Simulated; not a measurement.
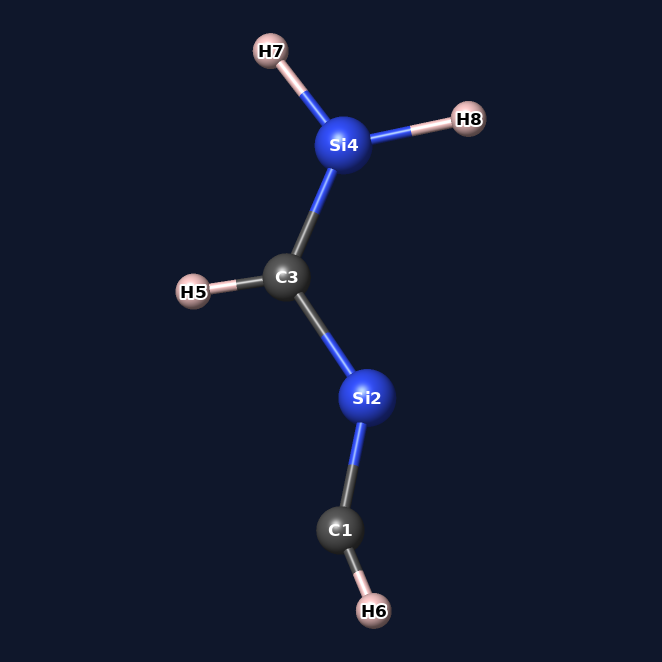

The geometry was computed by an optimisation with PBE-D4/def2-SVP. No frequency run is at hand to confirm it as a minimum.

Give the bond lengths.

```csv
bond,length (Å)
C1–Si2,1.658
C1–H6,1.097
Si2–C3,1.823
C3–Si4,1.736
C3–H5,1.105
Si4–H7,1.494
Si4–H8,1.494
```

The calculation behind this (8 atoms in its input) took 15 s of wall time on 2 threads of Arm Neoverse V2. The host was shared, so the time is rough. The program was a development build.
